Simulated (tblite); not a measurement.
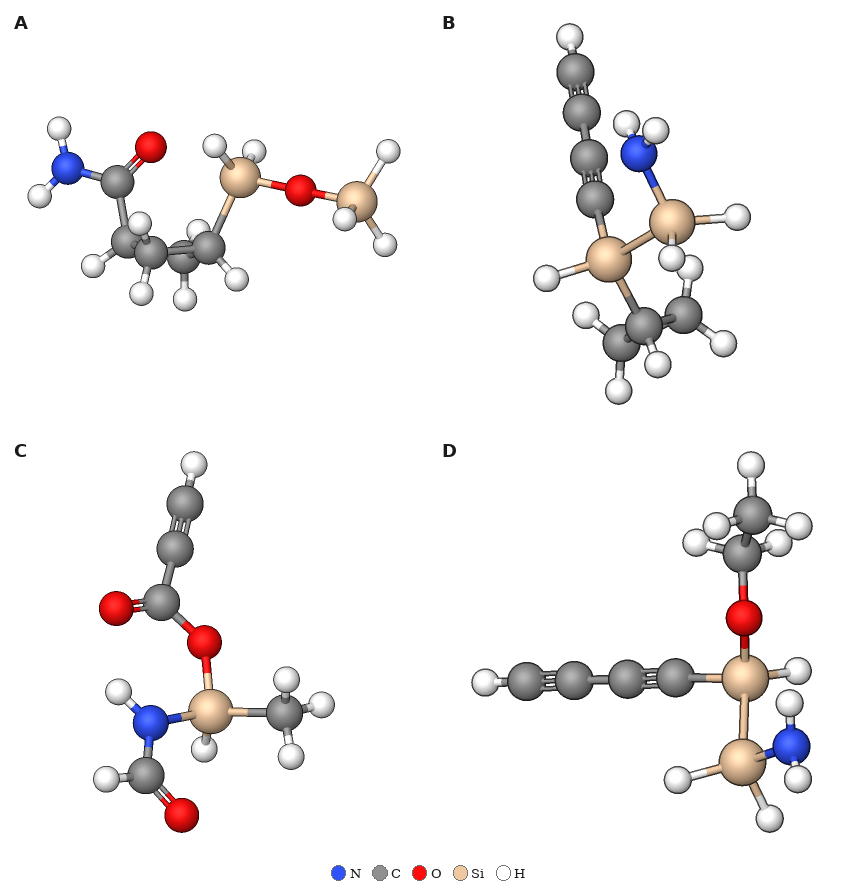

Figure made from data computed with tblite.

```xyz
23
charge 0, multiplicity 1
N    -3.6539    0.3727   -0.1963
C    -2.3061    0.3066   -0.1401
O    -1.6323    1.3209   -0.1258
C    -1.7145   -1.0719   -0.0921
C    -0.5433   -1.1861   -1.0842
C     0.4134   -0.7893    0.0515
Si    0.8580    1.0677    0.0650
O     2.4945    1.0768    0.1782
Si    4.0743    1.1125    0.4507
C    -0.6891   -1.1696    1.0526
H    -4.0928    1.2788   -0.2296
H    -4.2342   -0.4460   -0.2224
H    -2.4869   -1.8426   -0.1385
H    -0.4043   -2.2117   -1.4248
H    -0.5903   -0.5228   -1.9455
H     1.3140   -1.4009    0.1177
H     0.4476    1.7438    1.2889
H     0.6481    1.7150   -1.2228
H     4.3123    0.6885    1.8323
H     4.6973    0.1850   -0.4962
H     4.5346    2.4839    0.2337
H    -0.8524   -0.4943    1.8904
H    -0.5986   -2.1901    1.4242
```

> Which panel shows the molecule in this file?

A. The file holds C5H13NO2Si2, `NC(=O)[C@H]1C[C@@H]([SiH2]O[SiH3])C1`.

Run times: 4 timed runs behind this (inputs of 17 to 23 atoms) took 1.3 to 2.3 s of wall time each, on one thread of Arm Neoverse N1. The hosts were shared with other jobs, which can slow a run.
